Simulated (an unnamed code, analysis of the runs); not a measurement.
# A defect in a wire: (4,0) C nanotube, Cl placed on top of one C, part 4 of 4

Wanted: the relaxed defect and the transmission past it, beside the channels of the perfect wire.

unnamed code; DFT PBE, plane waves, PAW; relaxation of a wire's period (the session's first sound run).

So far, conductance of the lead as this run defines it (G₀): step 3 (the wire at its relaxed period) 3.00.

## Step 5: The open system

This step: DFT PBE, plane waves, PAW; transmission of a junction in a wire (unnamed code).

The cell is now read as a scatterer between two semi-infinite leads, named by two sites one period apart. The scattering states in its self-consistent potential are matched to the leads' states at each energy. One point across is taken, as for a wire in vacuum.

Contents of input.yaml:

```yaml
crystal:
  lattice:
    - [9.932, 0.0, 0.0]
    - [0.0, 9.932, 0.0]
    - [0.0, 0.0, 29.5143822369]
  atoms:
    - { symbol: C, position: [0.330192775, 0.499977252, 0.00029528] }
    - { symbol: C, position: [0.499977252, 0.669761728, 0.00029528] }
    - { symbol: C, position: [0.499977252, 0.330192775, 0.00029528] }
    - { symbol: C, position: [0.669761728, 0.499977252, 0.00029528] }
    - { symbol: C, position: [0.330192775, 0.499977252, 0.047323768] }
    - { symbol: C, position: [0.499977252, 0.669761728, 0.047323768] }
    - { symbol: C, position: [0.499977252, 0.330192775, 0.047323768] }
    - { symbol: C, position: [0.669761728, 0.499977252, 0.047323768] }
    - { symbol: C, position: [0.37990611, 0.620048393, 0.071729675] }
    - { symbol: C, position: [0.37990611, 0.37990611, 0.071729675] }
    - { symbol: C, position: [0.620048393, 0.620048393, 0.071729675] }
    - { symbol: C, position: [0.620048393, 0.37990611, 0.071729675] }
    - { symbol: C, position: [0.37990611, 0.620048393, 0.118746516] }
    - { symbol: C, position: [0.37990611, 0.37990611, 0.118746516] }
    - { symbol: C, position: [0.620048393, 0.620048393, 0.118746516] }
    - { symbol: C, position: [0.620048393, 0.37990611, 0.118746516] }
    - { symbol: C, position: [0.330192775, 0.499977252, 0.143152422] }
    - { symbol: C, position: [0.499977252, 0.669761728, 0.143152422] }
    - { symbol: C, position: [0.499977252, 0.330192775, 0.143152422] }
    - { symbol: C, position: [0.669761728, 0.499977252, 0.143152422] }
    - { symbol: C, position: [0.330192775, 0.499977252, 0.190180911] }
    - { symbol: C, position: [0.499977252, 0.669761728, 0.190180911] }
    - { symbol: C, position: [0.499977252, 0.330192775, 0.190180911] }
    - { symbol: C, position: [0.669761728, 0.499977252, 0.190180911] }
    - { symbol: C, position: [0.37990611, 0.620048393, 0.214586818] }
    - { symbol: C, position: [0.37990611, 0.37990611, 0.214586818] }
    - { symbol: C, position: [0.620048393, 0.620048393, 0.214586818] }
    - { symbol: C, position: [0.620048393, 0.37990611, 0.214586818] }
    - { symbol: C, position: [0.37990611, 0.620048393, 0.261603659] }
    - { symbol: C, position: [0.37990611, 0.37990611, 0.261603659] }
[... 77 atom lines left out ...]
    - { symbol: C, position: [0.620048393, 0.37990611, 0.928872532] }
    - { symbol: C, position: [0.37990611, 0.620048393, 0.975889373] }
    - { symbol: C, position: [0.37990611, 0.37990611, 0.975889373] }
    - { symbol: C, position: [0.620048393, 0.620048393, 0.975889373] }
    - { symbol: C, position: [0.620048393, 0.37990611, 0.975889373] }
    - { symbol: Cl, position: [0.7630127303, 0.2369414991, 0.554421623] }
kpoints:
  mp_grid: { grid: [1, 1, 3] }
scf:
  occupations: { method: fermi_dirac, width: 0.05 }
hamiltonian:
  xc: pbe
output:
  transmission:
    e_range: [-1.26, 1.26]
    de: 0.035
    kmesh: [1, 1]
    reduced_basis: true
    leads: [[96, 0]]
  dos: { projected: true, e_range: [-4, 3] }
  write_potential: true
  write_density: true
  volumetric_format: npy
  elf: true
basis:
  ecutwfc: "350 eV"
```

Atom lines that are left out differ too.

On the command line:

```console
dft run input.yaml --threads 4 --pin off --max-ram 16384MiB --backend cpu --events-out ev --progress --plain --runs-dir out
```

Numbers of over 12 decimals in the logs are rounded to 6 here.

Output:

```text
Warning: the atoms were moved onto the symmetric positions of the space group found under crystal.symmetry.tolerance 1.0e-5 (fractional; no operation is sought that the atoms, as they stand in a round, miss by more than twice it, and no atom is moved by as much as it), and the run uses the moved positions. Before a round's move an operation carried an atom to 3.84e-6 Å from where it should land, the largest such dist [...]
[...]
Crystal: 113 atoms, lattice volume = 2911.435 Å³
Basis set: ecut = 350 eV, 43279 PW (Γ)
Bands: 341, of which v1, the nominal top of the filled ones, is band 228 counted from 1 (227 counted from 0)
Symmetry: 2 space group operations
[...]
k-points: 2 of 3 (time reversal used)
[...]
SCF iter   1: F=—  HF=-29099.398158 eV  |F-HF|=—  |Δ(HF+E_count)|=         —  Δρ=7.79e-3  dr2=2.74e0  ethr=1.77e-3  ⟨swp⟩=7.0  Hψ=3272  notcnv=0  defer=185
[...]
SCF iter   9: F=-29099.119691 eV  HF=-29099.119691 eV  |F-HF|=2.96e-9  |Δ(HF+E_count)|=   9.21e-8  Δρ=6.66e-7  dr2=1.83e-8  ethr=2.20e-11  ⟨swp⟩=28.5  Hψ=5140  notcnv=0
SCF 1 converged in 9 iterations: F = -29099.119691 eV  dr2 = 1.83e-8
[...]
transmission: 7 of 50 steps passed
transmission: 10 of 50 steps passed
[...]
transmission: 50 of 50 steps passed
WARN: The output density's exchange-correlation potential varies sharply where the density is thin. Do not read a vacuum level from v_tot or v_xc, or from such a field of the output density. On a cell that repeats whose density bears no net charge and no dipole along the vacuum's axis use v_es (v_loc + v_h of the components); under efield.dipole_correction with no amplitude use v_es + v_field, which holds any externa [...]
SCF converged after 9 iterations
Free energy (F): -29099.119691 eV
[...]
Internal energy: -29099.005153 eV  (E = F + TS)
E sigma→0 (E₀):  -29099.062422 eV
Entropy (-TS):   -0.114538 eV (-1.014 meV/atom)
Fermi energy:    -1.561850 eV
[...]
--- Band table (eV) ---
  k-point 0: bands = [... 224 lower, -1.9198, -1.9017, -1.8913, -1.8853, -1.2907, -1.1261, -1.0650, -0.9338, ... 109 higher]
  k-point 1: bands = [... 224 lower, -1.8933, -1.7330, -1.6302, -1.5413, -1.4427, -1.3054, -1.1875, -0.9241, ... 109 higher]
--- Transmission ---
  basis      : 725 plane waves across, 50 finite elements along
  points     : 1, standing for a mesh of 1 x 1
[...]
crystal 0  : C16, at the sites [96, 0], period 4.2163 Å, over 18.97 Å; its Hamiltonian steps by up to 11.6 meV
[...]
filled         : 12.3 meV over the level at which it is neutral
    channels       : 3.000000e0 a spin
[...]
junction   : crystal 0 to crystal 0, 1.76 to 27.06 Å
    transmission   : 2.612117e0 a spin
    conductance    : 2.0510e14 S/m² at 300 K (2.0511e14 on every other energy)
    error estimate : 0.0 % from the energy spacing and 0.0 % from band edges of the leads and from resonances (wavevectors taken as independent; lower de), 1.1 % from the steps of its leads' Hamiltonians or their offsets (lay more layers), 0.6 % from the distance to neutral
    resistance     : 6.3196e-4 Ω µm² beyond half of each lead's own
```

Run time: 19 min. Hardware: 4 threads of Arm Neoverse V1, shared host; peak memory 6.4 GiB.

Numbers from this step:

```yaml
energy_at_zero_smearing: -29099.0624 eV
transmission_at_the_energy_nearest_the_fermi_level_one_spin: 2.612
step_of_the_lead_s_hamiltonian: 11.6 meV
conductance_of_the_junction: 2.611 G₀
```

Table of transmission, one spin by energy, zero at the Fermi level:

| energy (eV) | transmission, one spin |
| --- | --- |
| -1.190 | 1.84 |
| -1.085 | 2.67 |
| -1.015 | 2.73 |
| -0.910 | 2.79 |
| -0.875 | 2.80 |
| -0.805 | 2.84 |
| -0.700 | 3.61 |
| -0.665 | 3.66 |
| -0.595 | 3.62 |
| -0.490 | 3.33 |
| -0.385 | 3.05 |
| -0.315 | 2.93 |
| -0.210 | 2.84 |
| -0.105 | 2.74 |
| 0.000 | 2.61 |
| 0.105 | 2.48 |
| 0.210 | 2.35 |
| 0.315 | 2.23 |
| 0.385 | 2.17 |
| 0.490 | 2.09 |
| 0.595 | 2.02 |
| 0.700 | 0.596 |
| 0.805 | 0.411 |
| 0.910 | 0.993 |
| 1.015 | 1.89 |
| 1.085 | 1.93 |
| 1.190 | 1.95 |

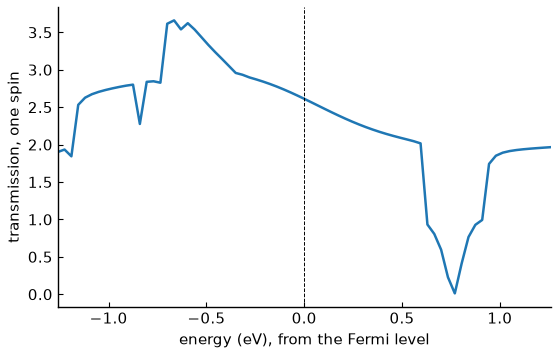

Transmission, one spin, plotted against energy.

Table of open channels of the lead, one spin by energy, zero at the Fermi level:

| energy (eV) | open channels of the lead, one spin |
| --- | --- |
| -1.190 | 3 |
| -1.085 | 3 |
| -1.015 | 3 |
| -0.910 | 3 |
| -0.805 | 3 |
| -0.700 | 5 |
| -0.595 | 5 |
| -0.490 | 5 |
| -0.385 | 5 |
| -0.315 | 4 |
| -0.210 | 3 |
| -0.105 | 3 |
| 0.000 | 3 |
| 0.105 | 3 |
| 0.210 | 3 |
| 0.315 | 3 |
| 0.385 | 3 |
| 0.490 | 3 |
| 0.595 | 3 |
| 0.700 | 1 |
| 0.805 | 1 |
| 0.910 | 1 |
| 1.015 | 3 |
| 1.085 | 3 |
| 1.190 | 3 |

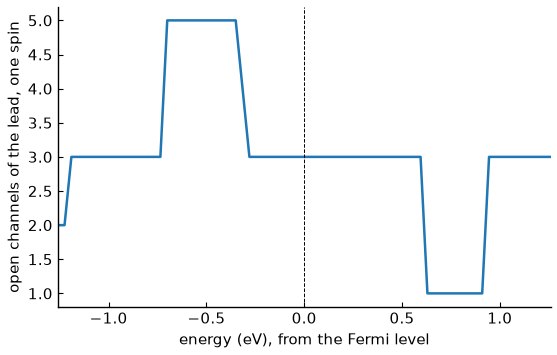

Open channels of the lead, one spin, plotted against energy.

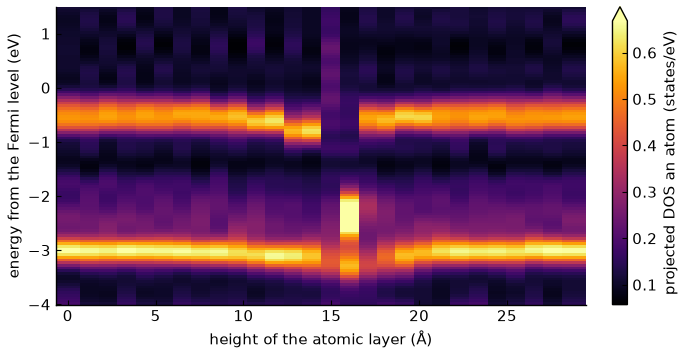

Projected DOS an atom over height of the atomic layer and energy from the Fermi level.  broadened by a Gaussian of 0.15 eV, since few k-points sample the long cell.

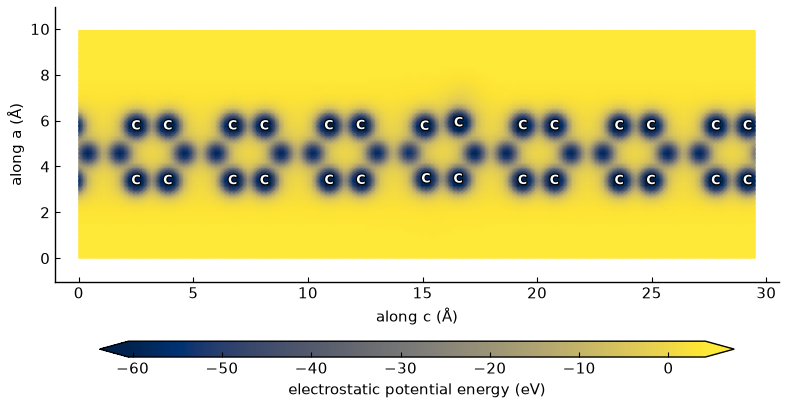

Electrostatic potential energy in the ca plane at fractional y = 0.366, with atoms of C within 0.2 Å of it. With pseudopotentials it is smooth inside the atoms' cores, unlike the true potential.

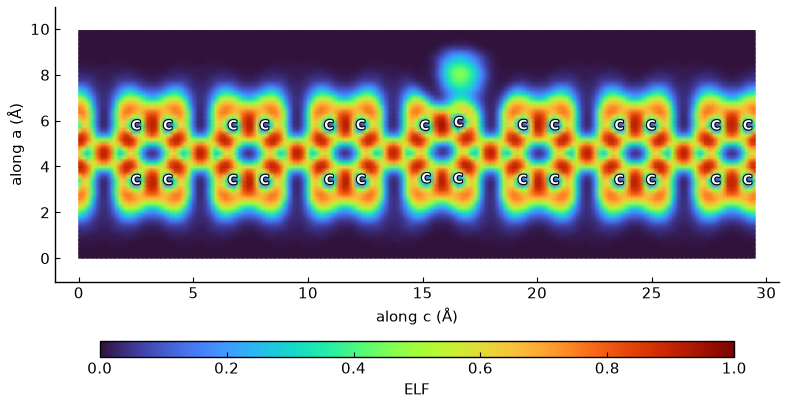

ELF in the ca plane at fractional y = 0.366, with atoms of C within 0.2 Å of it. It is the smooth field of the valence electrons, not physical close to the nuclei.

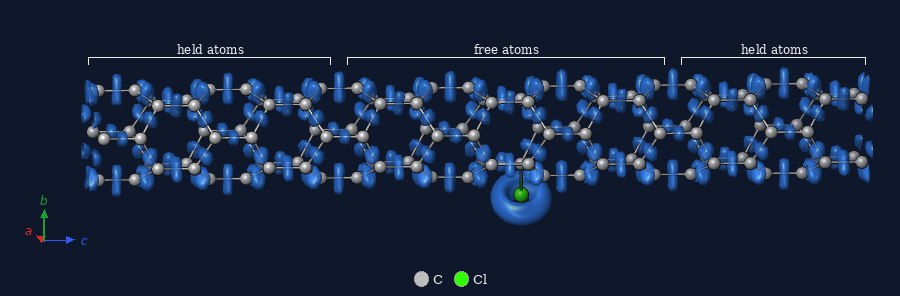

Surface of ELF = 0.85.

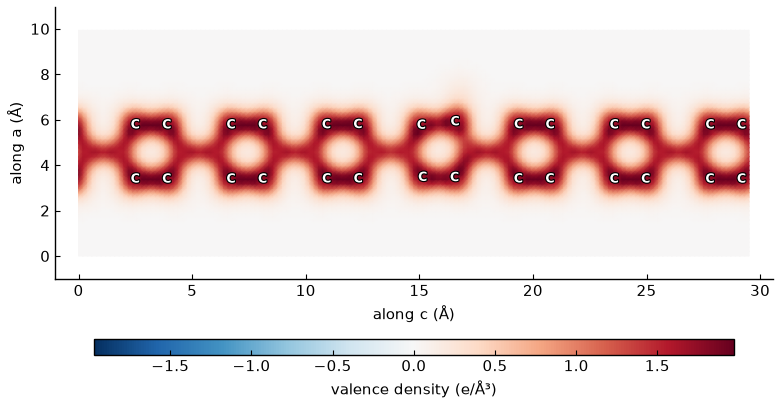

Valence density in the ca plane at fractional y = 0.366, with atoms of C within 0.2 Å of it. It is the smooth field of the valence electrons, not physical close to the nuclei.

By hand: the program gives 2.0510 × 10^14 S/m² over the cell's cross-section of 98.64 Å² = 9.864 × 10^-19 m², so one cell conducts 2.023 × 10^-4 S. Divided by G0 = 2e²/h = 7.748 × 10^-5 S this is 2.61 G0, a resistance of 4.94 kΩ.

The conductance is 2.61 G₀, with 3 channels a spin open in the lead. The lead's Hamiltonian steps by 11.6 meV, which the program lets pass, though it counts in the error estimate.

## Step 6: Landauer integrals

This step: Landauer integrals over the computed T(E), interpolated linearly between its energies (analysis of the runs above).

Conductance and thermopower are moments of T(E) over the thermal window; sliding the window along E stands for a gate that leaves T(E) rigid.

This step gave:

```
conductance at 300 K, interpolated from T(E) : 2.611 G₀
thermopower at 300 K                         : 3.491 μV/K
Lorenz number over L0                        : 0.9978
```

T(E) held rigid; rough near sharp steps of T(E). The conductance at 300 K by shift of the leads' level:

| shift of the leads' level (eV) | conductance at 300 K (G₀) |
| --- | --- |
| -0.900 | 2.73 |
| -0.800 | 2.76 |
| -0.700 | 3.35 |
| -0.600 | 3.56 |
| -0.500 | 3.36 |
| -0.350 | 2.99 |
| -0.250 | 2.88 |
| -0.150 | 2.78 |
| -0.050 | 2.67 |
| 0.050 | 2.55 |
| 0.150 | 2.42 |
| 0.250 | 2.30 |
| 0.350 | 2.20 |
| 0.500 | 2.07 |
| 0.600 | 1.58 |
| 0.700 | 0.587 |
| 0.800 | 0.439 |
| 0.900 | 1.12 |

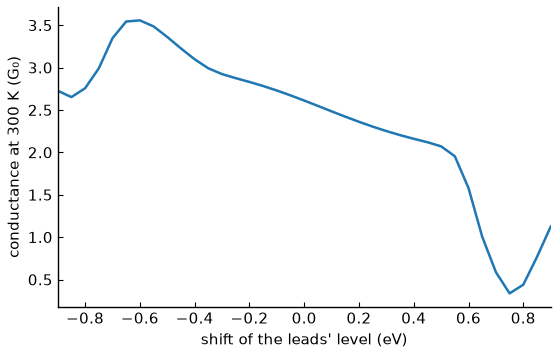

Conductance at 300 K against shift of the leads' level.

T(E) held rigid; rough near sharp steps of T(E). Thermopower at 300 K against shift of the leads' level:

| shift of the leads' level (eV) | thermopower at 300 K (μV/K) |
| --- | --- |
| -0.900 | 2.79 |
| -0.800 | -9.42 |
| -0.700 | -12.8 |
| -0.600 | 1.01 |
| -0.500 | 5.65 |
| -0.350 | 4.27 |
| -0.250 | 2.36 |
| -0.150 | 2.66 |
| -0.050 | 3.26 |
| 0.050 | 3.65 |
| 0.150 | 3.73 |
| 0.250 | 3.48 |
| 0.350 | 3.03 |
| 0.500 | 5.84 |
| 0.600 | 46.1 |
| 0.700 | 83.4 |
| 0.800 | -77.5 |
| 0.900 | -50.9 |

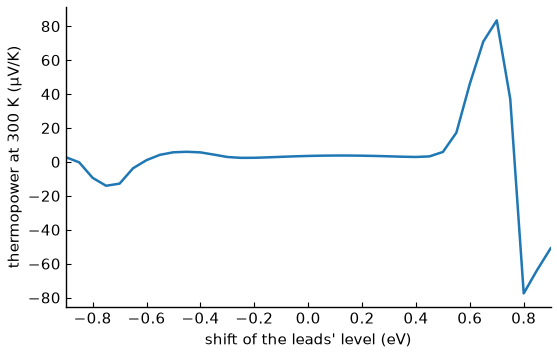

Thermopower at 300 K, plotted against shift of the leads' level.

The two levels move by half the bias each and T(E) is held rigid. The current from the zero-bias T(E) by bias:

| bias (V) | current from the zero-bias T(E) (μA) |
| --- | --- |
| 0.000 | 0 |
| 0.100 | 20.2 |
| 0.200 | 40.4 |
| 0.300 | 60.6 |
| 0.400 | 80.8 |
| 0.500 | 101 |
| 0.600 | 121 |
| 0.700 | 141 |
| 0.800 | 161 |
| 0.900 | 182 |
| 1.000 | 203 |
| 1.100 | 224 |
| 1.200 | 244 |
| 1.300 | 263 |
| 1.400 | 280 |
| 1.500 | 294 |
| 1.600 | 306 |
| 1.700 | 319 |
| 1.800 | 333 |
| 1.900 | 349 |

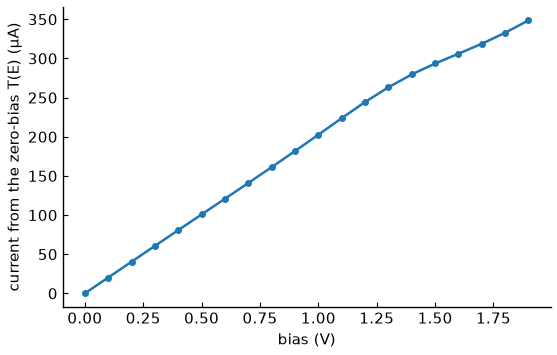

Current from the zero-bias T(E) against bias.

By hand, Mott's formula: S = −(π²k²T/3e) d ln T/dE, and π²k²T/3e = 7.33 μV/K × eV at 300 K. The computed T is 2.70 at -0.070 eV and 2.52 at +0.070 eV, so d ln T/dE ≈ -0.481 per eV and S ≈ 3.52 μV/K, against 3.49 from the integrals.

The thermopower is 3.49 μV/K. The Lorenz ratio is 1.00, where the Wiedemann-Franz law gives 1. Moving the level by up to 0.1 eV either way gives 3.0 to 3.7 μV/K.

## Step 7: What came out

```json
{"conductance of the perfect wire": "3.00 G₀", "conductance, Cl placed on top of one C": "2.61 G₀", "thermopower, Cl placed on top of one C": "3.49 μV/K"}
```

**Reading.** Summed over the computed window, 76 % of the lead's open channels pass the defect; the conductance at 300 K is 2.61 G₀. With Cl placed on top of one C, 87 % of the conductance of that run's own lead (3.00 G₀) is left, so it scatters little at the Fermi level. Transport is coherent and elastic here: the atoms are frozen, so scattering by vibrations plays no part. Adsorbates are named by the site where they were placed; the distances after each relaxation show where they ended. A cutoff under the files' recommended one was taken to save time; its effect on T(E) was not tested here. A cell with an odd number of electrons ran without spin; a level of the scatterer near the Fermi level could split if spin were allowed.

[Logs are printed without paths, hosts, clocks, repeated set-up lines and the standing remarks that a program may print on its own settings, such as how far it seeks lower states.]

[Hosts, paths, dates, database ids (printed as entryN), source tags and the programs' standing remarks are cut or masked in the printed files.]
